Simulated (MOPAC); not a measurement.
# C2H6BI (SMILES CB(C)I) at PM6-DH+

Aim: the vertical ionisation energy of C2H6BI at PM6-DH+, from 2 runs. 

The calculation is run with MOPAC 23.2.5.

### 1 The system as given

The species is C2H6BI (10 atoms), meant as a singlet with charge 0. SMILES: `CB(C)I`. Geometry: optimised at PM6-DH+.

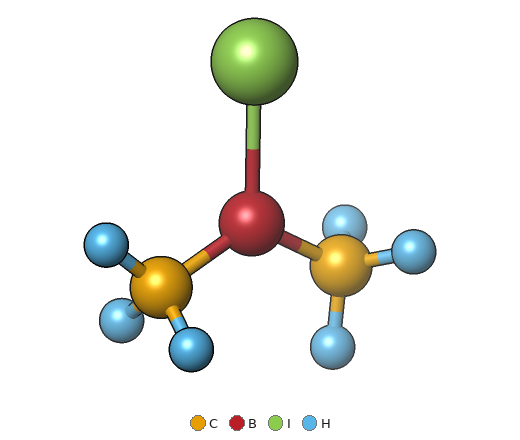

Viewed from a chosen angle; carbon amber, boron red, iodine green, hydrogen blue.

### 2 Vibrational wavenumbers at PM6-DH+

c2h6bi.mop reads:

```
FORCE THERMO PM6-DH+ AUX(PRECISION=6) THREADS=1
C2H6BI, PM6-DH+

C -0.428491 1 1.193965 1 -0.597852 1
B -0.266249 1 -0.310854 1 -0.238117 1
C 0.715696 1 -0.868493 1 0.833859 1
I -1.502783 1 -1.758086 1 -1.303820 1
H -1.151908 1 1.396466 1 -1.390075 1
H -0.740449 1 1.732121 1 0.304440 1
H 0.547192 1 1.584477 1 -0.907607 1
H 1.289933 1 -0.063678 1 1.297250 1
H 0.164745 1 -1.405019 1 1.614231 1
H 1.410670 1 -1.585052 1 0.382557 1
```

Run with:

```sh
$ mopac c2h6bi.mop
```

c2h6bi.out:

```text
MOPAC v23.2.5
PM6-DH+ CALCULATION RESULTS
[...]
           Empirical Formula: C2 H6 B I  =    10 atoms
      MOLECULAR POINT GROUP   :   Cs
[...]
 DIPOLE           X         Y         Z       TOTAL
 POINT-CHG.    -1.588     3.143     0.004     3.522
 HYBRID         0.204    -0.293     0.005     0.357
 SUM           -1.384     2.851     0.009     3.169
          GRADIENT NORM =   0.01858
[...]
          ZERO POINT ENERGY      43.558 KCAL/MOL
[...]
 FREQUENCY            85.89         C  3 -- H 10         +28.7% (578.5%)      0.0%
[...]
 FREQUENCY           117.25         C  1 -- H  7         +30.9% (435.1%)      0.3%
[...]
 FREQUENCY          2683.10         C  1 -- H  5         +49.6% ( 72.5%)     98.8%
[...]
 FREQUENCY          2690.67         C  3 -- H  8         +59.7% ( 79.6%)     99.2%
[...]
 FREQUENCY          2760.37         C  1 -- H  5         +46.2% ( 65.6%)     98.3%
[...]
 FREQUENCY          2766.57         C  3 -- H  8         +35.0% ( 56.9%)     96.9%
[...]
   TEMP. (K)   PARTITION FUNCTION   H.O.F.    ENTHALPY  HEAT CAPACITY ENTROPY
                                   KCAL/MOL   CAL/MOLE    CAL/K/MOL  CAL/K/MOL
 298.00  VIB.     0.2731D+02                  2317.1576    14.9071    14.3478
         ROT.     0.1700D+06                   888.2803     2.9808    26.9134
         INT.     0.4642D+07                  3205.4379    17.8879    41.2612
         TRA.     0.2101D+28                  1480.4672     4.9680    41.2584
         TOT.                      -15.624    4685.9051    22.8560    82.5196
 200.00  VIB.     0.7395D+01                  1076.2119    10.4695     9.3569
         ROT.     0.9345D+05                   596.1613     2.9808    25.7248
[...]
           FORCE CONSTANT IN CARTESIAN COORDINATES (Millidynes/A)
    ATOM   CHEMICAL       X               Y               Z
   NUMBER   SYMBOL  FORCE CONSTANT  FORCE CONSTANT  FORCE CONSTANT
      1       C        6.606153        6.079316        5.658850
      2       B        6.821990        4.968048        1.597133
      3       C        6.245044        6.432080        5.644696
      4       I        0.581601        1.606117        0.053982
      5       H        1.196040        3.489578        0.530663
      6       H        0.837673        1.338349        2.818644
      7       H        0.835126        1.330768        2.828772
      8       H        1.643845        3.013234        0.516656
      9       H        1.750777        0.508506        2.802157
     10       H        1.755279        0.508060        2.798101
[...]
 * JOB ENDED NORMALLY *
[...]
```

It took 0.1 s on 1 thread of Intel Xeon 6975P-C (Granite Rapids), shared host.

### 3 The doublet cation: a single-point energy at PM6-DH+

input.mop reads:

```
UHF DISP DOUBLET CHARGE=1 1SCF PM6-DH+ AUX(PRECISION=6) T=10M THREADS=1
C2H6BI

C     -0.428491 +1     1.193965 +1    -0.597852 +1
B     -0.266249 +1    -0.310854 +1    -0.238117 +1
C      0.715696 +1    -0.868493 +1     0.833859 +1
I     -1.502783 +1    -1.758086 +1    -1.303820 +1
H     -1.151908 +1     1.396466 +1    -1.390075 +1
H     -0.740449 +1     1.732121 +1     0.304440 +1
H      0.547192 +1     1.584477 +1    -0.907607 +1
H      1.289933 +1    -0.063678 +1     1.297250 +1
H      0.164745 +1    -1.405019 +1     1.614231 +1
H      1.410670 +1    -1.585052 +1     0.382557 +1
```

Run with:

```sh
$ mopac input.mop
```

input.out:

```text
MOPAC v23.2.5
PM6-DH+ CALCULATION RESULTS
[...]
           Empirical Formula: C2 H6 B I  =    10 atoms
      MOLECULAR POINT GROUP   :   Cs
[...]
     SCF FIELD WAS ACHIEVED
[...]
                              SUM =        187.47119 KCAL/MOL = FINAL HEAT OF FORMATION
          TOTAL ENERGY            =       -622.76410 EV
          ELECTRONIC ENERGY       =      -1898.78211 EV
          CORE-CORE REPULSION     =       1276.01801 EV
          COSMO AREA              =        128.71 SQUARE ANGSTROMS
          COSMO VOLUME            =        119.28 CUBIC ANGSTROMS
          IONIZATION POTENTIAL    =         15.677745 EV
          ALPHA SOMO LUMO (EV)    =        -16.337 -6.378
          BETA  SOMO LUMO (EV)    =        -15.678 -8.320
          NO. OF ALPHA ELECTRONS  =         12
          NO. OF BETA  ELECTRONS  =         11
          MOLECULAR WEIGHT        =        167.7839         POINT GROUP:  Cs
[...]
                             CARTESIAN COORDINATES
   1    C       -0.428491000     1.193965000    -0.597852000
   2    B       -0.266249000    -0.310854000    -0.238117000
   3    C        0.715696000    -0.868493000     0.833859000
   4    I       -1.502783000    -1.758086000    -1.303820000
   5    H       -1.151908000     1.396466000    -1.390075000
   6    H       -0.740449000     1.732121000     0.304440000
   7    H        0.547192000     1.584477000    -0.907607000
   8    H        1.289933000    -0.063678000     1.297250000
   9    H        0.164745000    -1.405019000     1.614231000
  10    H        1.410670000    -1.585052000     0.382557000
           Empirical Formula: C2 H6 B I  =    10 atoms
[...]
              NET ATOMIC CHARGES AND DIPOLE CONTRIBUTIONS
  ATOM NO.   TYPE          CHARGE      No. of ELECS.   s-Pop       p-Pop       d-Pop
    1          C          -0.618632        4.6186     1.10199     3.51664
    2          B           0.576987        2.4230     1.04622     1.37680
    3          C          -0.628914        4.6289     1.10218     3.52673
    4          I           0.404894        6.5951     1.95703     4.63461     0.00346
    5          H           0.189219        0.8108     0.81078
    6          H           0.221757        0.7782     0.77824
    7          H           0.221866        0.7781     0.77813
    8          H           0.219729        0.7803     0.78027
    9          H           0.206732        0.7933     0.79327
   10          H           0.206361        0.7936     0.79364
 DIPOLE           X         Y         Z       TOTAL
 POINT-CHG.     2.521     2.888     2.199     4.419
 HYBRID        -0.446    -0.559    -0.375     0.808
 SUM            2.075     2.328     1.823     3.613
[...]
                    (S**2)  =    0.765652
[...]
 * JOB ENDED NORMALLY *
[...]
```

It took 0.04 s on 1 thread of Intel Xeon 6975P-C (Granite Rapids), shared host.

### 4 Outcome

At PM6-DH+:

| quantity | value |
| --- | --- |
| run 2, PM6-DH+: heat of formation | -15.6 kcal/mol |
| run 2, PM6-DH+: lowest harmonic wavenumber | 86 cm⁻¹ |
| run 2, PM6-DH+: highest harmonic wavenumber | 2767 cm⁻¹ |
| run 2, PM6-DH+: zero-point energy | 182.2 kJ/mol |
| doublet cation: total energy | -22.88616 Eh |
| doublet cation: HOMO energy (over α and β) | -15.68 eV |
| doublet cation: LUMO energy (over α and β) | -8.32 eV |
| doublet cation: dispersion energy | -2.40 kJ/mol |
| doublet cation: heat of formation | 187.5 kcal/mol |
| doublet cation: ⟨S²⟩ | 0.766 |
| vertical ionisation energy (to the doublet cation) | 8.807 eV |

The vertical ionisation energy comes to 8.81 eV (203 kcal/mol). All 24 modes (run 2, PM6-DH+) are real, so the shape is a minimum at this level.
